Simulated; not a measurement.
## C3H10AlClO: single-point calculation

System: C3H10AlClO, multiplicity 3, SMILES C[OH+][Al-]([CH3])([CH3])[Cl].
Method: UKS PBE0-DH/cc-pVTZ.

The geometry comes from this level: PBE0-D4/def2-TZVP.

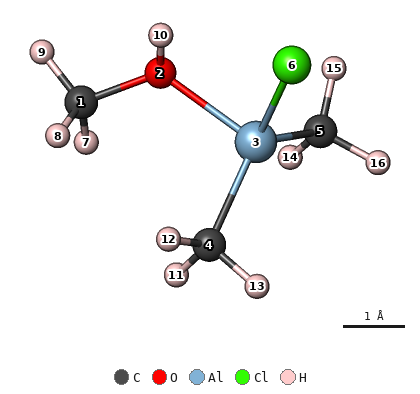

Figure 1. The structure as given in the input (ball-and-stick view, seen at a tilt; atoms are numbered from 1 in the order of the input). Sticks mark near contacts. Bond lengths as drawn: Al–C 1.95 to 1.96 Å, Al–Cl 2.17 Å, Al–O 1.99 Å, C–H 1.09 to 1.10 Å, C–O 1.43 Å and H–O 0.97 Å.

Input file:
```yaml
crystal:
  periodic: [false, false, false]
  atoms:
    - {symbol: C, position_ang: [1.408990, -1.644027, 0.221536]}
    - {symbol: O, position_ang: [1.007836, -0.433298, 0.870314]}
    - {symbol: Al, position_ang: [-0.267060, 0.884617, 0.108293]}
    - {symbol: C, position_ang: [-0.204003, 0.523571, -1.815842]}
    - {symbol: C, position_ang: [-1.900684, 0.657914, 1.151037]}
    - {symbol: Cl, position_ang: [1.027640, 2.507899, 0.752884]}
    - {symbol: H, position_ang: [0.498860, -2.189037, -0.018144]}
    - {symbol: H, position_ang: [1.957167, -1.429917, -0.696837]}
    - {symbol: H, position_ang: [2.017450, -2.237000, 0.904379]}
    - {symbol: H, position_ang: [1.769329, 0.098939, 1.141055]}
    - {symbol: H, position_ang: [-0.625202, -0.452870, -2.079348]}
    - {symbol: H, position_ang: [0.809873, 0.572944, -2.225171]}
    - {symbol: H, position_ang: [-0.794739, 1.270420, -2.356741]}
    - {symbol: H, position_ang: [-2.361316, -0.321603, 0.983028]}
    - {symbol: H, position_ang: [-1.717997, 0.759342, 2.224539]}
    - {symbol: H, position_ang: [-2.649042, 1.409305, 0.879219]}
basis:
  gaussian: {orbitals: cc-pVTZ, fitting: {mean_field: cc-pVTZ-jkfit}}
magnetization: {spin_polarized: true, initial_magnetization: 2}
hamiltonian: {xc: {name: PBE0-DH}}
charge: 1
```

Command:
```bash
dft run in.yaml --threads 4 --pin off --events-out ev --progress --plain --max-ram 11315MiB
```

Output:
```
Error: YAML parse error: error: line 24 column 1: unknown field `charge`, expected one of crystal, accuracy, basis, kpoints, hamiltonian, magnetization, projection, total_charge, correlation, batch, efield, external_charges, scf, relax, neb, saddle, md, ramp, phonons, dielectric, real_time, elastic, magnetic_configurations, gw, evaluate, workflow, output, checkpoint, execution
  --> <input>:24:1
   |
22 | magnetization: {spin_polarized: true, initial_magnetization: 2}
23 | hamiltonian: {xc: {name: PBE0-DH}}
24 | charge: 1
   | ^ unknown field `charge`, expected one of crystal, accuracy, basis, kpoints, hamiltonian, magnetization, projection, total_charge, correlation, batch, efield, external_charges, scf, relax, neb, saddle, md, ramp, phonons, dielectric, real_time, elastic, magnetic_configurations, gw, evaluate, workflow, output, checkpoint, execution
```

Outcome:

| quantity | value |
| --- | --- |
| outcome | refused by the program |
| hardware | 4 threads of Arm Neoverse V2, 23 GiB of memory available, shared host |

Diagnosis:

This input holds a deliberate fault: key. The program refused the input: “YAML parse error: error: line 24 column 1: unknown field `charge`, expected one of crystal, accuracy, basis, kpoints, hamiltonian, magnetization, projection, total_charge, correlation, batch, efield, external_charges, scf, relax, neb, saddle, md, ramp, phonons, dielectric, real_time, elastic, magnetic_configurations, …”

Time and hardware: the run behind this (16 atoms in its input) lasted 0.05 s of wall time on 4 threads of Arm Neoverse V2. The machine was shared, and the program was a development build.
